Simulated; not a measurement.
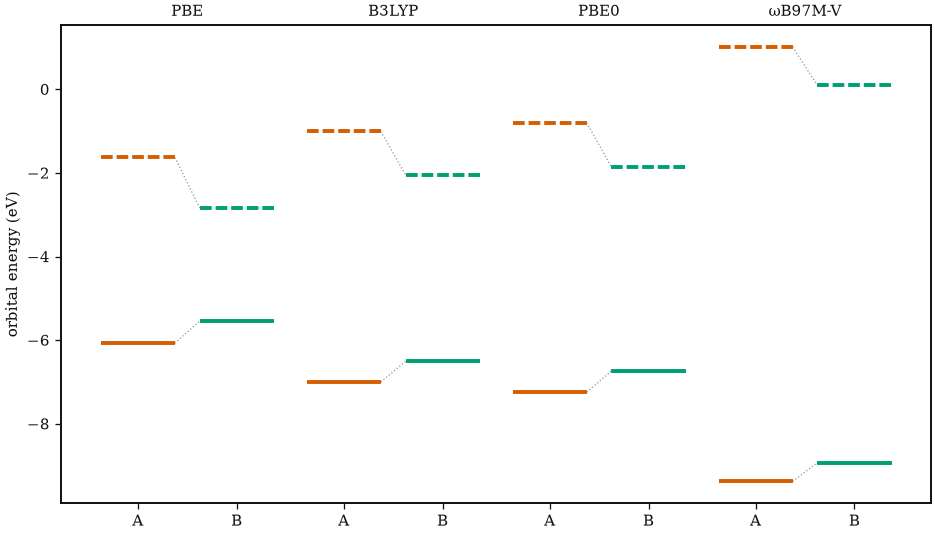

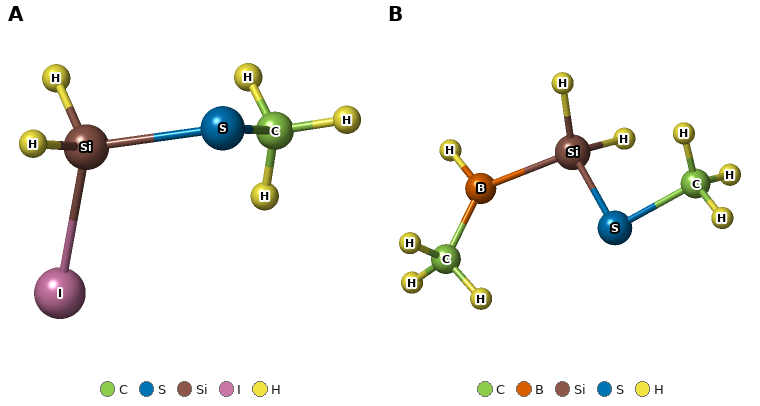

One change: A, CH₅ISSi (SMILES CS[SiH2]I), becomes B, C₂H₉BSSi (SMILES CB[SiH2]SC). I on Si is replaced by CH₄B (bound through B). HOMO (solid) and LUMO (dashed) computed in def2-TZVPP at PBE0-D4/def2-TZVP geometries, both minima by their frequencies, gas phase. Empty levels above zero depend strongly on the basis.

### What does the change do to HOMO and LUMO?

PBE: the HOMO rises by 0.53 eV, the LUMO falls by 1.21 eV, and the separation goes from 4.44 to 2.71 eV. B3LYP: the HOMO rises by 0.50 eV, the LUMO falls by 1.04 eV, and the separation goes from 6.00 to 4.46 eV. PBE0: the HOMO rises by 0.51 eV, the LUMO falls by 1.06 eV, and the separation goes from 6.45 to 4.88 eV. ωB97M-V: the HOMO rises by 0.45 eV, the LUMO falls by 0.91 eV, and the separation goes from 10.39 to 9.03 eV.

### Do the functionals agree on the effect?

They agree on the direction for both levels; the HOMO shift lies between 0.45 and 0.53 eV and the LUMO shift between −1.21 and −0.91 eV, while the separations themselves differ by up to 6.3 eV between functionals.

Known limits of this run: core potentials past krypton; spin-orbit coupling is left out, and with I it can shift these values; one conformer of each flexible molecule.
